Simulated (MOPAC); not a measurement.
**PM6 run of TaN2H5O2 (SMILES [NH2][Ta]([NH2])(=[O])[OH])**

What is the adiabatic ionisation energy of TaN2H5O2 at PM6? 

The calculation is run with MOPAC 23.2.5.

## 1. The molecule

TaN2H5O2: 10 atoms, total charge 0, spin state singlet. As SMILES, `[NH2][Ta]([NH2])(=[O])[OH]`. All atoms were displaced at random from a relaxed shape. The run starts from this shape.

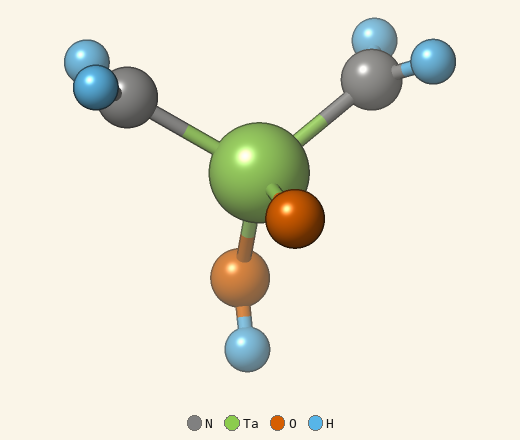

The structure, seen from a chosen angle (nitrogen grey, tantalum green, oxygen orange, hydrogen blue).

## 2. A geometry optimisation at PM6

mol.mop

```
PM6 DISP CYCLES=300 MULLIK GRADIENTS GNORM=0.01 AUX(PRECISION=6) T=10M THREADS=1
H5N2O2Ta

N     -1.661399     0.713519     0.005507
Ta     0.004177    -0.375544    -0.230050
N      1.280002    -0.124979     1.289266
O     -0.465086    -2.017538    -0.193182
O      0.874493     0.140690    -1.868033
H     -2.553462     0.298185     0.177069
H     -1.707231     1.717302     0.019373
H      1.531566    -0.816467     1.951328
H      1.764874     0.748972     1.533792
H      1.079373    -0.360159    -2.637659
```

Started as:

```bash
mopac mol.mop
```

mol.out:

```text
MOPAC v23.2.5
PM6 CALCULATION RESULTS
[...]
 *  GNORM      - EXIT WHEN GRADIENT NORM DROPS BELOW 0.010
[...]
           Empirical Formula: H5 N2 O2 Ta  =    10 atoms
      MOLECULAR POINT GROUP   :   C1
[...]
 CYCLE:     1 TIME:   0.004 TIME LEFT: 10.00M  GRAD.:    89.652 HEAT: -157.9430
[...]
 CYCLE:   103 TIME:   0.000 TIME LEFT: 10.00M  GRAD.:     0.018 HEAT: -164.3082
[...]
     SCF FIELD WAS ACHIEVED
[...]
                              SUM =       -164.30819 KCAL/MOL = FINAL HEAT OF FORMATION
          TOTAL ENERGY            =      -1144.50401 EV
          ELECTRONIC ENERGY       =      -3348.36797 EV
          CORE-CORE REPULSION     =       2203.86396 EV
          COSMO AREA              =        122.63 SQUARE ANGSTROMS
          COSMO VOLUME            =        111.09 CUBIC ANGSTROMS
          GRADIENT NORM           =          0.01771          =       0.00560 PER ATOM
          IONIZATION POTENTIAL    =          7.623995 EV
          HOMO LUMO ENERGIES (EV) =         -7.624  1.602
          NO. OF FILLED LEVELS    =         16
          MOLECULAR WEIGHT        =        245.9996         POINT GROUP:  C1
[...]
                             CARTESIAN COORDINATES
   1    N       -1.675548594     0.658415305    -0.038801402
   2   Ta        0.032386376    -0.355389988    -0.260691314
   3    N        1.110978380    -0.046695525     1.395735460
   4    O       -0.470636783    -1.931163578    -0.168566570
   5    O        0.880875181    -0.039552769    -1.934690090
   6    H       -2.463817221     0.220873694     0.425184370
   7    H       -1.538745320     1.569616526     0.399389483
   8    H        1.336731391    -0.772531209     2.061317112
   9    H        1.941225200     0.527402943     1.275328574
  10    H        1.141283279     0.060011225    -2.770982031
           Empirical Formula: H5 N2 O2 Ta  =    10 atoms
[...]
              NET ATOMIC CHARGES AND DIPOLE CONTRIBUTIONS
  ATOM NO.   TYPE          CHARGE      No. of ELECS.   s-Pop       p-Pop       d-Pop
    1          N          -0.596481        5.5965     1.57645     4.02003
    2         Ta           1.204822        3.7952     0.81763     0.01212     2.96543
    3          N          -0.647521        5.6475     1.57165     4.07587
    4          O          -0.341440        6.3414     1.77874     4.56270
    5          O          -0.662237        6.6622     1.63349     5.02875
    6          H           0.186596        0.8134     0.81340
    7          H           0.186083        0.8139     0.81392
    8          H           0.188228        0.8118     0.81177
    9          H           0.189887        0.8101     0.81011
   10          H           0.292062        0.7079     0.70794
 DIPOLE           X         Y         Z       TOTAL
 POINT-CHG.     0.499     0.963     0.570     1.225
 HYBRID         0.819     0.152     0.584     1.018
 SUM            1.318     1.115     1.153     2.076
[...]
 * JOB ENDED NORMALLY *
[...]
```

It took 0.3 s on 1 thread of Arm Neoverse V1, shared host.

The path in brief:

```
step  energy from the first frame kept (eV)  largest force (eV/Å)
   0                                 0.0000                2.8691
   5                                -0.1494                0.7161
  10                                -0.2134                0.1812
  15                                -0.2384                0.0982
  20                                -0.2462                0.0959
  25                                -0.2617                0.0742
  30                                -0.2666                0.0995
  35                                -0.2703                0.0422
  40                                -0.2732                0.0320
  45                                -0.2748                0.0332
  50                                -0.2753                0.0102
  55                                -0.2754                0.0170
  60                                -0.2758                0.0118
  65                                -0.2758                0.0150
  70                                -0.2759                0.0044
  75                                -0.2760                0.0058
  80                                -0.2760                0.0022
  85                                -0.2760                0.0035
  90                                -0.2760                0.0016
  95                                -0.2760                0.0013
 100                                -0.2760                0.0011
 102                                -0.2760                0.0005
```

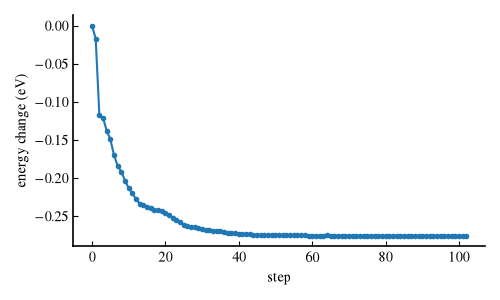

Energy along the run.

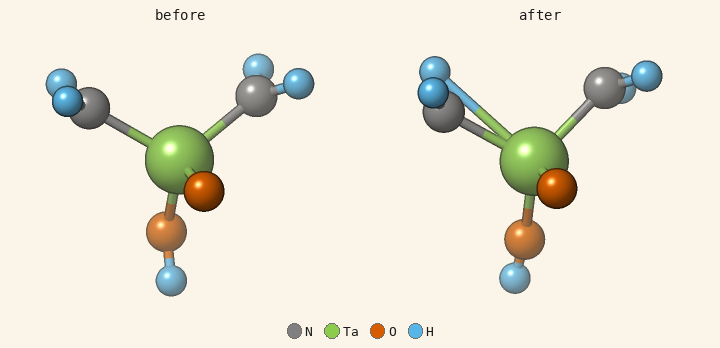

Before and after, at one scale.

After the run. Bond lengths: N1–Ta2 1.999 Å, Ta2–N3 2.001 Å, Ta2–O4 1.657 Å, Ta2–O5 1.903 Å, N1–H6 1.014 Å, N1–H7 1.020 Å, N3–H8 1.010 Å, N3–H9 1.017 Å, O5–H10 0.882 Å. Some angles: N1–Ta2–N3 106.9°, N1–Ta2–O4 102.5°, N1–Ta2–O5 113.2°, N3–Ta2–O4 105.3°, N3–Ta2–O5 117.5°, O4–Ta2–O5 110.0°, Ta2–N1–H6 119.8°, Ta2–N1–H7 112.7°, Ta2–N3–H8 123.7°, Ta2–N3–H9 115.4°.

## 3. The doublet cation: a structure relaxation at PM6

calc.mop

```
PM6 DISP GNORM=0.05 DOUBLET UHF CHARGE=1 CYCLES=300 AUX(PRECISION=6) THREADS=1
H5N2O2Ta

N     -1.675549 +1     0.658415 +1    -0.038801 +1
Ta     0.032386 +1    -0.355390 +1    -0.260691 +1
N      1.110978 +1    -0.046696 +1     1.395735 +1
O     -0.470637 +1    -1.931164 +1    -0.168567 +1
O      0.880875 +1    -0.039553 +1    -1.934690 +1
H     -2.463817 +1     0.220874 +1     0.425184 +1
H     -1.538745 +1     1.569617 +1     0.399389 +1
H      1.336731 +1    -0.772531 +1     2.061317 +1
H      1.941225 +1     0.527403 +1     1.275329 +1
H      1.141283 +1     0.060011 +1    -2.770982 +1
```

Started as:

```bash
mopac calc.mop
```

calc.out, cut to the lines that bear on the results:

```text
MOPAC v23.2.5
PM6 CALCULATION RESULTS
[...]
 *  GNORM      - EXIT WHEN GRADIENT NORM DROPS BELOW 0.050
[...]
           Empirical Formula: H5 N2 O2 Ta  =    10 atoms
      MOLECULAR POINT GROUP   :   C1
[...]
 CYCLE:     1 TIME:   0.023 TIME LEFT:  2.00D  GRAD.:   129.803 HEAT: -1.239377
[...]
 CYCLE:    56 TIME:   0.000 TIME LEFT:  2.00D  GRAD.:     0.034 HEAT: -21.18680
[...]
     SCF FIELD WAS ACHIEVED
[...]
                              SUM =        -21.18680 KCAL/MOL = FINAL HEAT OF FORMATION
          TOTAL ENERGY            =      -1138.29768 EV
          ELECTRONIC ENERGY       =      -3329.16008 EV
          CORE-CORE REPULSION     =       2190.86240 EV
          COSMO AREA              =        124.42 SQUARE ANGSTROMS
          COSMO VOLUME            =        111.86 CUBIC ANGSTROMS
          GRADIENT NORM           =          0.03406          =       0.01077 PER ATOM
          IONIZATION POTENTIAL    =         13.114247 EV
          ALPHA SOMO LUMO (EV)    =        -13.657 -3.296
          BETA  SOMO LUMO (EV)    =        -13.114 -5.117
          NO. OF ALPHA ELECTRONS  =         16
          NO. OF BETA  ELECTRONS  =         15
          MOLECULAR WEIGHT        =        245.9996         POINT GROUP:  C1
[...]
                             CARTESIAN COORDINATES
[...]
              NET ATOMIC CHARGES AND DIPOLE CONTRIBUTIONS
  ATOM NO.   TYPE          CHARGE      No. of ELECS.   s-Pop       p-Pop       d-Pop
    1          N          -0.203207        5.2032     1.61078     3.59242
    2         Ta           1.154492        3.8455     0.77831     0.01191     3.05529
    3          N          -0.400566        5.4006     1.51879     3.88178
    4          O          -0.167327        6.1673     1.77242     4.39491
    5          O          -0.564281        6.5643     1.62993     4.93435
    6          H           0.213267        0.7867     0.78673
    7          H           0.212151        0.7878     0.78785
    8          H           0.216213        0.7838     0.78379
    9          H           0.217028        0.7830     0.78297
   10          H           0.322230        0.6778     0.67777
 DIPOLE           X         Y         Z       TOTAL
 POINT-CHG.    -1.984     2.671     2.205     3.992
 HYBRID        -0.038     0.635     0.087     0.642
 SUM           -2.022     3.306     2.292     4.502
[...]
                    (S**2)  =    0.774889
[...]
 * JOB ENDED NORMALLY *
[...]
```

Run time: 0.24 s. Hardware: 1 thread of Arm Neoverse V1, shared host.

The path in brief:

```
step  energy from the first frame kept (eV)  largest force (eV/Å)
   0                                 0.0000                4.0512
   3                                -0.4299                3.1422
   6                                -0.7150                1.3517
   9                                -0.7743                0.3293
  12                                -0.8008                0.1786
  15                                -0.8240                0.1050
  18                                -0.8292                0.1444
  21                                -0.8408                0.1442
  24                                -0.8533                0.0995
  27                                -0.8616                0.0732
  30                                -0.8638                0.0293
  33                                -0.8647                0.0250
  36                                -0.8649                0.0115
  39                                -0.8650                0.0063
  42                                -0.8650                0.0052
  45                                -0.8650                0.0037
  48                                -0.8650                0.0032
  51                                -0.8650                0.0040
  54                                -0.8650                0.0011
  55                                -0.8650                0.0008
```

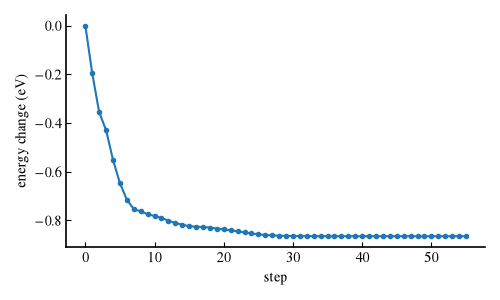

Energy along the run.

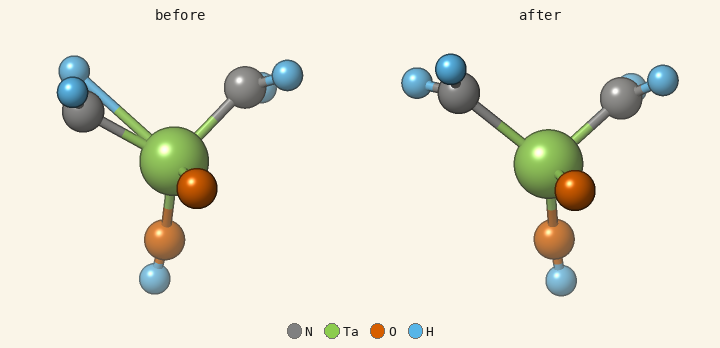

Before and after, at one scale.

After the run. Bond lengths: N1–Ta2 2.225 Å, Ta2–N3 1.915 Å, Ta2–O4 1.627 Å, Ta2–O5 1.859 Å, N1–H6 1.010 Å, N1–H7 1.009 Å, N3–H8 1.016 Å, N3–H9 1.025 Å, O5–H10 0.906 Å. Some angles: N1–Ta2–N3 101.9°, N1–Ta2–O4 103.3°, N1–Ta2–O5 130.4°, N3–Ta2–O4 101.1°, N3–Ta2–O5 107.6°, O4–Ta2–O5 108.8°, Ta2–N1–H6 124.9°, Ta2–N1–H7 125.6°, Ta2–N3–H8 130.6°, Ta2–N3–H9 118.9°.

## 4. Summary of results

At PM6:

```
                                                               quantity            value
                                    run 1, PM6: total energy at the end     -42.05975 Eh
                                              run 1, PM6: dipole moment           2.08 D
                                                run 1, PM6: HOMO energy         -7.62 eV
                                                run 1, PM6: LUMO energy          1.60 eV
                                              run 1, PM6: HOMO–LUMO gap          9.23 eV
                                          run 1, PM6: heat of formation  -164.3 kcal/mol
                                doublet cation: total energy at the end     -41.83167 Eh
                             doublet cation: HOMO energy (over α and β)        -13.11 eV
                             doublet cation: LUMO energy (over α and β)         -5.12 eV
                                      doublet cation: heat of formation   -21.2 kcal/mol
                                                   doublet cation: ⟨S²⟩            0.775
adiabatic ionisation energy (to the doublet cation, no zero-point term)         6.206 eV
```

**Reading.** The adiabatic ionisation energy (to the doublet cation, no zero-point term) is 6.21 eV (143 kcal/mol). The optimisation (run 1, PM6) took 102 steps and changed the energy by -0.276 eV. The optimisation (doublet cation) took 55 steps and changed the energy by -0.865 eV.
